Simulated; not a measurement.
## HgPd$_{2}$: geometry relaxation

HgPd$_{2}$ (P6/mmm, 3 atoms in the cell), computed with DFT, PBE, plane waves, PAW, no spin polarisation.

The structure was made by swapping elements on the sites of another compound; it need not be a known phase. Figures and captions count atoms from 1; the log counts them from 0 in places.

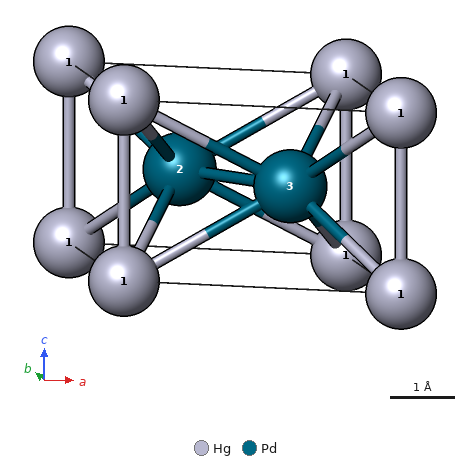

The starting structure (ball-and-stick view of the cell of the calculation, seen slightly off an axis; atoms are numbered from 1 in the order of the input). Near neighbours in the crystal (not all of them lie inside the picture): Hg has 2 Hg at 2.85 Å and 12 Pd at 3.01 Å; Pd has 6 Hg at 3.01 Å and 5 Pd at 2.65 to 2.85 Å.

## Summary

| quantity | value |
| --- | --- |
| outcome | converged |
| space group (tolerance 0.01 Å) | P6/mmm (191) |
| electrons treated | 56 |
| free energy | −27759.2777 eV |
| Fermi energy | 17.922 eV |
| gap on the k-point mesh | none (metallic) |
| pressure | −0.04 GPa |
| final volume | 52.22 Å³ |
| largest force (length of the vector) at the end | under 0.001 eV/Å |
| final cell | a = 4.584 Å, b = 4.584 Å, c = 2.870 Å, α = 90.00°, β = 90.00°, γ = 120.00° |
| hardware | 1 thread of Arm Neoverse V2, 24 GiB of memory available, shared host |
| wall time | 3.2 min |
| peak memory | 1 GiB |

## Remarks

Settings chosen away from the usual ones: scf.algorithm set to direct_min. Spin–orbit coupling is left out, which matters for Hg.

## Input file
```yaml
crystal:
  lattice:
    - [4.5881092137, 0.0, 0.0]
    - [-2.2940546068, 3.9734191344, 0.0]
    - [0.0, 0.0, 2.8545555291]
  atoms:
    - { symbol: Hg, position: [0.0, 0.0, 0.0] }
    - { symbol: Pd, position: [0.3333333333, 0.6666666667, 0.5] }
    - { symbol: Pd, position: [0.6666666667, 0.3333333333, 0.5] }
basis:
  ecutwfc: 420
kpoints:
  mp_grid: { grid: [12, 12, 16] }
hamiltonian:
  xc: pbe
scf:
  occupations: { method: gaussian, width: 0.1 }
  algorithm: direct_min
output:
  forces: true
  eigenvalues: true
  stress: true
relax:
  adjacent_minimum: "off"
  f_tol: 0.01
  max_steps: 80
  cell: { stress_tol: 0.05 }
```

Launch command:
```bash
dft run input.yaml --threads 1 --pin off --max-ram 2560MiB --backend cpu --events-out ev --progress --plain --runs-dir out
```

## The program's output
```
Engine: dft, aarch64-unknown-linux-gnu
Pseudopotentials: kind: paw
Pseudopotential: Hg, paw, valence charge 20, recommended cutoff 420 eV (normal), Hg.paw
Pseudopotential: Pd, paw, valence charge 18, recommended cutoff 420 eV (normal), Pd.paw
Functional definition: PBE
  parameter kappa = 0.804
  parameter beta = 0.06672455060314922
  exchange = pbe_x(kappa = kappa, mu = beta*pi^2/3)
  correlation = pbe_c(beta = beta)
Crystal: 3 atoms, lattice volume = 52.040 Å³
Basis set: ecut = 420 eV, 1011 PW (Γ), exchange–correlation on 64×64×40 points (8 copies of the dense FFT grid, shifted against one another)
Bands: 34, of which v1, the nominal top of the filled ones, is band 28 counted from 1 (27 counted from 0)
Symmetry: 24 space group operations
Space group: P6/mmm (ITA 191), of the structure as read, at distance tolerance 3.7e-5 Å
k-points: 171 of 2304
Non-local potential: Hg, projectors of the file, l = 0: 3, l = 1: 2, l = 2: 2, l = 3: 1
Non-local potential: Pd, projectors of the file, l = 0: 2, l = 1: 2, l = 2: 2, l = 3: 1
PAW form: soft (Blöchl's): semilocal exchange-correlation on the pseudo side does not see the compensation charge
PAW one-centre angular grid: Hg, 590 points (default); XC on 64 Gauss nodes
PAW one-centre angular grid: Pd, 590 points (default); XC on 64 Gauss nodes
Initial density: superposition of atomic densities (neutral atoms: chi_scale 0, normalization atom), corrected by the library's trained network
Initial wavefunctions: pseudopotential atomic-orbital guess
Functional: x = pbe(κ = 0.804, μ = 0.2195149727645171), c = pbe(β = 0.06672455060314922)
SCF iter   1: F=—  HF=-27759.276009 eV  |F-HF|=—  |Δ(HF+E_count)|=         —  Δρ=3.73e-3  dr2=2.86e-3  ethr=1.77e-3  ⟨swp⟩=9.0  Hψ=24574  notcnv=0
preconditioner: auto → Kerker (q_TF=auto, 2.762 Å⁻¹)  [metal: Δε(μ)=0.002 eV  Ē_g=10.077 eV  σ=0.100 eV  W_gap=0.01  n_scr=26 (ndim 8)  ℏωp=29.1 eV  f_vac=0.000  D(μ)=2.12/eV (n_scr^D=20)]
SCF iter   2: F=—  HF=-27759.277200 eV  |F-HF|=—  |Δ(HF+E_count)|=   1.19e-3  Δρ=1.25e-3  dr2=6.34e-4  ethr=5.11e-6  ⟨swp⟩=3.4  Hψ=15468  notcnv=0  defer=21
iter 3 solved again at ethr=3.33e-8 eV; its pass at ethr=1.13e-6 eV (dr2=1.86e-5 eV) is discarded
SCF iter   3: F=—  HF=-27759.276971 eV  |F-HF|=—  |Δ(HF+E_count)|=   2.29e-4  Δρ=2.24e-4  dr2=1.71e-5  ethr=3.33e-8  ⟨swp⟩=3.0  Hψ=22377  notcnv=0  defer=4
SCF iter   4: F=-27759.276966 eV  HF=-27759.276966 eV  |F-HF|=1.60e-8  |Δ(HF+E_count)|=   5.53e-6  Δρ=7.08e-6  dr2=2.37e-8  ethr=3.05e-8  ⟨swp⟩=2.0  Hψ=10665  notcnv=0  defer=2
the search or the solves at the SCF's close seem to have found levels that the self-consistency loop had missed (the run counts 10). By its estimate they hold under 1e-12 electrons; where the run keeps them, the occupations were computed again with them
SCF 1 converged in 4 iterations: F = -27759.276966 eV  dr2 = 2.37e-8
  Residual-converged pass: ⟨swp⟩=3.1  Hψ=15434  notcnv=0  max |occ|·‖R‖ = 6.6e-6 eV (tolerance 6.7e-6 eV)  dr2=2.23e-8  dr2_onsite=9.38e-10  max |Δocc| = 2.6e-9
  greatest PAW one-centre occupation: 1.000 electrons in one spin orbital (limit 2), on the Hg atom at site 0 (counted from 0), in its partial waves of l = 0
relax step   1: F+E_penalty+E_count = -27759.27696578 eV  Δ(F+E_penalty+E_count) = +0.000e0 eV  max|allowed force component| = 5.551e-17 eV/Å  Δτ_max = 0.0000 Å  P = +0.314 GPa  Ω = 52.040 Å³  (4 SCF iters, dr2 threshold 1.00e-7 eV, accepted)
Crystal: 3 atoms, lattice volume = 52.374 Å³
Initial density: handed on by an earlier stage of this run
Initial wavefunctions: those handed on with the density
iter 1 solved again at ethr=2.67e-6 eV; its pass at ethr=1.00e-1 eV (dr2=1.49e-3 eV) is discarded
SCF iter   1: F=—  HF=-27759.277466 eV  |F-HF|=—  |Δ(HF+E_count)|=         —  Δρ=1.14e-3  dr2=5.62e-4  ethr=2.67e-6  ⟨swp⟩=5.4  Hψ=32736  notcnv=0
preconditioner: auto → Kerker (q_TF=auto, 2.759 Å⁻¹)  [metal: Δε(μ)=0.009 eV  Ē_g=10.031 eV  σ=0.100 eV  W_gap=0.05  n_scr=26 (ndim 8)  ℏωp=29.0 eV  f_vac=0.000  D(μ)=2.08/eV (n_scr^D=8)]
SCF iter   2: F=—  HF=-27759.277393 eV  |F-HF|=—  |Δ(HF+E_count)|=   7.26e-5  Δρ=5.48e-4  dr2=1.20e-4  ethr=1.00e-6  ⟨swp⟩=3.0  Hψ=13393  notcnv=0
iter 3 solved again at ethr=1.82e-8 eV; its pass at ethr=2.15e-7 eV (dr2=1.02e-5 eV) is discarded
SCF iter   3: F=—  HF=-27759.277355 eV  |F-HF|=—  |Δ(HF+E_count)|=   3.79e-5  Δρ=1.09e-4  dr2=1.01e-5  ethr=1.82e-8  ⟨swp⟩=2.0  Hψ=21366  notcnv=0
SCF iter   4: F=—  HF=-27759.277353 eV  |F-HF|=—  |Δ(HF+E_count)|=   2.35e-6  Δρ=3.42e-5  dr2=5.45e-7  ethr=1.81e-8  ⟨swp⟩=2.0  Hψ=10647  notcnv=0
SCF iter   5: F=-27759.277352 eV  HF=-27759.277352 eV  |F-HF|=2.98e-8  |Δ(HF+E_count)|=   1.50e-7  Δρ=6.47e-6  dr2=3.19e-8  ethr=9.73e-10  ⟨swp⟩=2.1  Hψ=10679  notcnv=0
SCF 2 converged in 5 iterations: F = -27759.277352 eV  dr2 = 3.19e-8
  Residual-converged pass: ⟨swp⟩=3.0  Hψ=12106  notcnv=0  max |occ|·‖R‖ = 1.1e-5 eV (tolerance 1.2e-5 eV)  dr2=3.38e-8  dr2_onsite=1.73e-9  max |Δocc| = 3.9e-10
relax step   2: F+E_penalty+E_count = -27759.27735247 eV  Δ(F+E_penalty+E_count) = -3.867e-4 eV  max|allowed force component| = 6.785e-17 eV/Å  Δτ_max = 0.0000 Å  P = -0.386 GPa  Ω = 52.374 Å³  energy of the carried Pulay correction = -1.189e-4 eV  (5 SCF iters, dr2 threshold 3.00e-7 eV, accepted)
Crystal: 3 atoms, lattice volume = 52.220 Å³
iter 1 solved again at ethr=1.15e-7 eV; its pass at ethr=1.00e-1 eV (dr2=6.46e-5 eV) is discarded
SCF iter   1: F=—  HF=-27759.277627 eV  |F-HF|=—  |Δ(HF+E_count)|=         —  Δρ=3.58e-4  dr2=8.51e-5  ethr=1.15e-7  ⟨swp⟩=5.7  Hψ=32299  notcnv=0
preconditioner: auto → Kerker (q_TF=auto, 2.760 Å⁻¹)  [metal: Δε(μ)=0.002 eV  Ē_g=10.054 eV  σ=0.100 eV  W_gap=0.01  n_scr=26 (ndim 8)  ℏωp=29.1 eV  f_vac=0.000  D(μ)=2.10/eV (n_scr^D=8)]
SCF iter   2: F=—  HF=-27759.277616 eV  |F-HF|=—  |Δ(HF+E_count)|=   1.12e-5  Δρ=1.95e-4  dr2=1.73e-5  ethr=1.15e-7  ⟨swp⟩=3.0  Hψ=13269  notcnv=0
iter 3 solved again at ethr=2.34e-9 eV; its pass at ethr=3.09e-8 eV (dr2=1.31e-6 eV) is discarded
SCF iter   3: F=—  HF=-27759.277611 eV  |F-HF|=—  |Δ(HF+E_count)|=   4.88e-6  Δρ=4.00e-5  dr2=1.31e-6  ethr=2.34e-9  ⟨swp⟩=2.0  Hψ=21390  notcnv=0
SCF iter   4: F=—  HF=-27759.277610 eV  |F-HF|=—  |Δ(HF+E_count)|=   3.23e-7  Δρ=1.50e-5  dr2=1.05e-7  ethr=2.33e-9  ⟨swp⟩=2.2  Hψ=10684  notcnv=0
SCF iter   5: F=-27759.277610 eV  HF=-27759.277610 eV  |F-HF|=4.93e-9  |Δ(HF+E_count)|=   2.73e-8  Δρ=2.71e-6  dr2=5.29e-9  ethr=1.88e-10  ⟨swp⟩=2.1  Hψ=10674  notcnv=0
the search or the solves at the SCF's close seem to have found levels that the self-consistency loop had missed (the run counts 1). By its estimate they hold under 1e-12 electrons; where the run keeps them, the occupations were computed again with them
SCF 3 converged in 5 iterations: F = -27759.277610 eV  dr2 = 5.29e-9
  Residual-converged pass: ⟨swp⟩=2.2  Hψ=10333  notcnv=0  max |occ|·‖R‖ = 1.1e-5 eV (tolerance 1.2e-5 eV)  dr2=5.59e-9  dr2_onsite=3.31e-10  max |Δocc| = 5.2e-11
relax step   3: F+E_penalty+E_count = -27759.27761032 eV  Δ(F+E_penalty+E_count) = -2.579e-4 eV  max|allowed force component| = 2.467e-17 eV/Å  Δτ_max = 0.0000 Å  P = -0.036 GPa  Ω = 52.220 Å³  energy of the carried Pulay correction = -6.254e-5 eV  (5 SCF iters, dr2 threshold 3.00e-7 eV, accepted)
Initial wavefunctions: pseudopotential atomic-orbital guess (no wavefunctions were taken with the density)
iter 1 solved again at ethr=9.89e-8 eV; its pass at ethr=1.00e-1 eV (dr2=5.54e-5 eV) is discarded
SCF iter   1: F=—  HF=-27759.277601 eV  |F-HF|=—  |Δ(HF+E_count)|=         —  Δρ=1.90e-4  dr2=4.08e-7  ethr=9.89e-8  ⟨swp⟩=14.0  Hψ=49099  notcnv=3
preconditioner: auto → Kerker (q_TF=auto, 2.760 Å⁻¹)  [metal: Δε(μ)=0.004 eV  Ē_g=10.055 eV  σ=0.100 eV  W_gap=0.02  n_scr=26 (ndim 8)  ℏωp=29.1 eV  f_vac=0.000  D(μ)=2.09/eV (n_scr^D=8)]
iter 2 solved again at ethr=1.90e-11 eV; its pass at ethr=7.28e-10 eV (dr2=1.06e-8 eV) is discarded
SCF iter   2: F=—  HF=-27759.277671 eV  |F-HF|=—  |Δ(HF+E_count)|=   7.00e-5  Δρ=5.47e-6  dr2=1.05e-8  ethr=1.90e-11  ⟨swp⟩=3.0  Hψ=23470  notcnv=0
SCF iter   3: F=—  HF=-27759.277671 eV  |F-HF|=—  |Δ(HF+E_count)|=   2.94e-9  Δρ=1.90e-6  dr2=1.66e-9  ethr=1.87e-11  ⟨swp⟩=3.0  Hψ=13182  notcnv=0
SCF iter   4: F=—  HF=-27759.277671 eV  |F-HF|=—  |Δ(HF+E_count)|=  3.93e-10  Δρ=5.47e-7  dr2=2.36e-10  ethr=2.96e-12  ⟨swp⟩=3.0  Hψ=11100  notcnv=0
SCF iter   5: F=-27759.277671 eV  HF=-27759.277671 eV  |F-HF|=7.28e-12  |Δ(HF+E_count)|=  7.28e-11  Δρ=1.24e-7  dr2=7.06e-12  ethr=1.38e-12 (applied; sched 1.00e-12)  ⟨swp⟩=2.0  Hψ=10644  notcnv=0
SCF 4 converged in 5 iterations: F = -27759.277671 eV  dr2 = 7.06e-12
  Residual-converged pass: ⟨swp⟩=4.0  Hψ=18176  notcnv=0  max |occ|·‖R‖ = 8.6e-9 eV (tolerance 1.0e-8 eV)  dr2=6.64e-12  dr2_onsite=3.49e-13  max |Δocc| = 1.2e-12
relax step   4: F+E_penalty+E_count = -27759.27767054 eV  Δ(F+E_penalty+E_count) = -6.022e-5 eV  max|allowed force component| = 9.869e-17 eV/Å  Δτ_max = 0.0000 Å  P = -0.037 GPa  Ω = 52.220 Å³  stress off target by 4.77e-2 GPa  SCF on the basis re-selected at this cell (its energy is not comparable with the rows above)  (5 SCF iters)
```

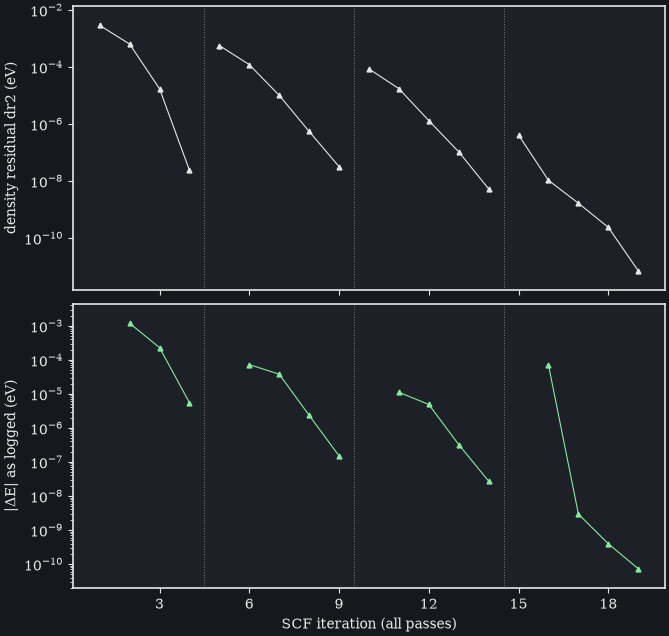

Convergence of the self-consistent field: density residual dr2 and size of the energy change against the SCF iteration. The dotted lines part the SCF passes of the relaxation: geometry steps, rejected trials and re-solves on a re-selected basis. The passes take 4, 5, 5 and 5 iterations.

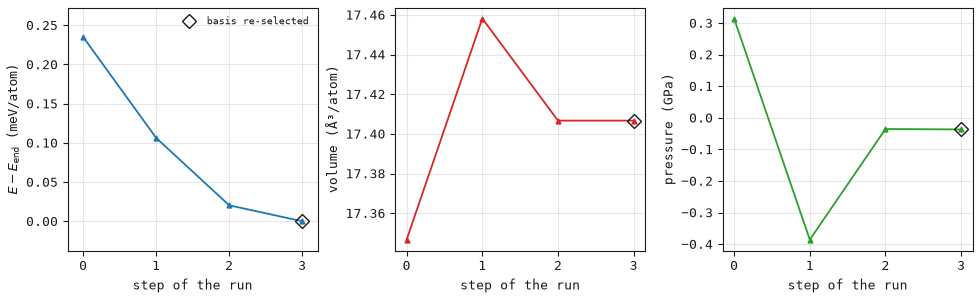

Progress of the relaxation, step by step (the first geometry is step 0 here and step 1 in the log).

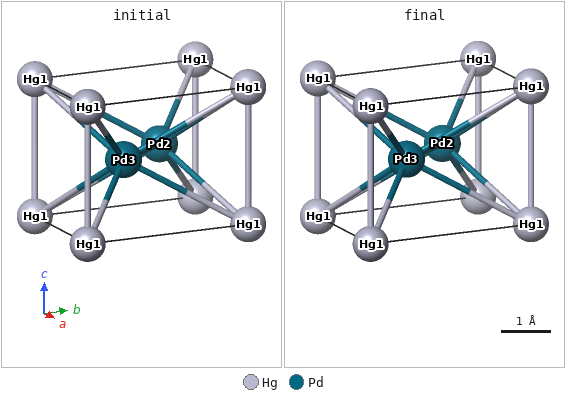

Before (left) and after (right) the relaxation, at one scale (ball-and-stick view of the cell of the calculation, seen slightly off an axis). The energy falls by 0.2 meV per atom in 2 geometry steps. All forces vanish by symmetry, so only the cell relaxes. The pressure goes from 0.31 to −0.04 GPa. The atoms keep their places relative to the cell (all moves are under 0.005 Å). Cell: a = b 4.588 → 4.584 Å (−0.1 %), c 2.855 → 2.870 Å (+0.5 %). Volume +0.3 %. Among the contacts that change: Hg1–Hg1 2.855 → 2.870 Å, Pd2–Pd2 2.855 → 2.870 Å. The space group stays P6/mmm (No. 191). A last SCF at the same geometry on a re-selected plane-wave basis shifts the energy by next to nothing (0.0 meV per atom). (Atoms are counted from 1 in the order of the input.)

```
basis re-selected at this cell: Δ(F+E_penalty+E_count) = -6.022e-5 eV, ΔP = -0.001 GPa vs the last step (what re-selecting the basis moved, of the pressure what is left beyond the Pulay correction that the steps carried, after the strain that the cell walked since its last selection, with what the two solves' SCF thresholds leave and, on support functions, any second-order correction that the steps lacked; it is no measure of the basis error at this ecutwfc). This SCF's stress stands 4.77e-2 GPa from its target on what of the cell is left free (relax.cell.stress_tol is 5.00e-2 GPa) and its largest allowed force component is 9.87e-17 eV/Å (relax.f_tol is 1.00e-2 eV/Å): within both
SCF converged after 5 iterations
Stability not checked: this state was not tested for a lower state beside it, because a direct minimisation reached the state, and no test of it is asked (direct_minimisation; see scf.lower_state_search)
Free energy (F): -27759.277671 eV
Harris-Foulkes:  -27759.277671 eV  (|F-HF|=7.28e-12)
Internal energy: -27759.267220 eV  (E = F + TS)
E sigma→0 (E₀):  -27759.272445 eV
Entropy (-TS):   -0.010451 eV (-3.484 meV/atom)
Fermi energy:    17.921813 eV
--- Per-component energies (eV) ---
  E_band       = -660.598885
  E_kinetic    = 1631.961450
  E_local      = -6006.439555  (includes V_loc(G=0)·N_el)
  E_nonlocal   = 508.348419
  E_hartree    = 2495.731346
  E_xc         = -557.446969
  E_vxc        = -685.146601  (∫ρ·V_xc dr)
  E_paw        = -17445.654459  (= ΣΔE_a)
  E_vpaw       = -1100.786845  (= ΣTr[D̂ρ^β])
  E_aug_tail   = 0.001293  (compensation charges beyond the density's cutoff)
  E_ewald      = -8385.768745
  E_smearing   = -0.010451  (= −TS)
  E_closure    = 0.000000  (closes the sum)
  Σ components = -27759.277671   (vs F -27759.277671, Δ=0.00e0)
--- Forces (eV/Å), atoms counted from 1 ---
  atom   1  Hg    -0.00000000     0.00000000     0.00000000
  atom   2  Pd    -0.00000000    -0.00000000     0.00000000
  atom   3  Pd     0.00000000     0.00000000     0.00000000
  max |Σ_I F_I| component: 9.25e-18 eV/Å
--- Stress (GPa, compression-positive) ---
       -0.047684       0.000000       0.000000
        0.000000      -0.047684       0.000000
        0.000000       0.000000      -0.015652
  P = ⅓ Tr σ = -0.0370 GPa (-0.370 kbar)
--- Band table (eV; the first three rows and the last of 171) ---
  k-point 0: bands = ["-96.9727", "-65.9033", "-65.8567", "-45.4158", "-45.3967", "-45.3967", "-31.7898", "-31.7898", "-31.5666", "-31.5666", "-31.4950", "-31.4507", "9.0996", "10.1821", "10.9450", "10.9450", "11.6676", "11.6676", "14.3338", "14.6985", "14.6985", "15.1195", "15.3004", "15.3004", "16.1996", "16.1996", "17.3305", "17.3305", "21.5943", "23.2892", "23.2892", "23.8678", "23.8678", "25.1805"]
  k-point 1: bands = ["-96.9726", "-65.9029", "-65.8563", "-45.4190", "-45.3964", "-45.3964", "-31.7893", "-31.7893", "-31.5662", "-31.5662", "-31.5004", "-31.4558", "9.2081", "10.2298", "10.9424", "10.9424", "11.5872", "11.5872", "14.3895", "14.7706", "14.7706", "15.2128", "15.3040", "15.3040", "16.1585", "16.1585", "17.2858", "17.2858", "21.6138", "23.3727", "23.3727", "23.9591", "23.9591", "25.1996"]
  k-point 2: bands = ["-96.9723", "-65.9018", "-65.8552", "-45.4283", "-45.3957", "-45.3957", "-31.7878", "-31.7878", "-31.5650", "-31.5650", "-31.5158", "-31.4703", "9.5292", "10.3669", "10.9345", "10.9345", "11.3771", "11.3771", "14.5503", "14.9567", "14.9567", "15.3130", "15.3130", "15.4856", "16.0484", "16.0484", "17.1627", "17.1627", "21.6775", "23.6145", "23.6145", "24.2173", "24.2173", "25.2566"]
  k-point 170: bands = ["-96.9700", "-65.8699", "-65.8699", "-45.5005", "-45.3898", "-45.3898", "-31.7997", "-31.6662", "-31.6662", "-31.6096", "-31.6096", "-31.5312", "10.2403", "10.2403", "11.2460", "11.2460", "11.3933", "13.9535", "14.0120", "14.6315", "14.6315", "15.0950", "15.0950", "16.5208", "17.6200", "17.6200", "17.7846", "18.3968", "19.8575", "21.3432", "21.3432", "22.8958", "22.8958", "29.7847"]
--- Relaxed structure (3 steps of the walk, 3 accepted, 1 SCFs on fresh bases) ---
  F+E_penalty+E_count = -27759.27767054 eV   max|allowed force component| = 9.869e-17 eV/Å   (the final SCF, on the basis selected at the relaxed cell)
  cell:  # Å, volume = 52.2200 Å³
    - [4.5840005801313275, -2.8841708587753066e-11, 0.0]
    - [-2.292000290040686, 3.9698609533707545, 0.0]
    - [0.0, 0.0, 2.8695697341447586]
  atoms:
    - { symbol: Hg, position: [1.865624431126194e-35, 1.3553537770936054e-46, 0.0] }
    - { symbol: Pd, position: [0.3333333333333333, 0.6666666666666667, 0.5] }
    - { symbol: Pd, position: [0.6666666666666666, 0.33333333333333337, 0.5] }
```

## Trajectory as extended XYZ (Å, eV, eV/Å), 4 frames, from step=1 to step=4
```
3
Lattice="4.5881 0.0000 0.0000 -2.2941 3.9734 0.0000 0.0000 0.0000 2.8546" Properties=species:S:1:pos:R:3:forces:R:3 step=1 energy=-27759.27697 pressure_GPa=0.31
Hg    0.0000    0.0000    0.0000    0.0000   0.0000   0.0000
Pd    0.0000    2.6489    1.4273    0.0000   0.0000   0.0000
Pd    2.2941    1.3245    1.4273    0.0000   0.0000   0.0000
3
Lattice="4.5873 0.0000 0.0000 -2.2936 3.9727 0.0000 0.0000 0.0000 2.8740" Properties=species:S:1:pos:R:3:forces:R:3 step=2 energy=-27759.27735 pressure_GPa=-0.39
Hg    0.0000    0.0000    0.0000    0.0000   0.0000   0.0000
Pd    0.0000    2.6485    1.4370    0.0000   0.0000   0.0000
Pd    2.2936    1.3242    1.4370    0.0000   0.0000   0.0000
3
Lattice="4.5840 0.0000 0.0000 -2.2920 3.9699 0.0000 0.0000 0.0000 2.8696" Properties=species:S:1:pos:R:3:forces:R:3 step=3 energy=-27759.27761 pressure_GPa=-0.04
Hg    0.0000    0.0000    0.0000    0.0000   0.0000   0.0000
Pd    0.0000    2.6466    1.4348    0.0000   0.0000   0.0000
Pd    2.2920    1.3233    1.4348    0.0000   0.0000   0.0000
3
Lattice="4.5840 0.0000 0.0000 -2.2920 3.9699 0.0000 0.0000 0.0000 2.8696" Properties=species:S:1:pos:R:3:forces:R:3 step=4 energy=-27759.27767 pressure_GPa=-0.04
Hg    0.0000    0.0000    0.0000    0.0000   0.0000   0.0000
Pd    0.0000    2.6466    1.4348    0.0000   0.0000   0.0000
Pd    2.2920    1.3233    1.4348    0.0000   0.0000   0.0000
```
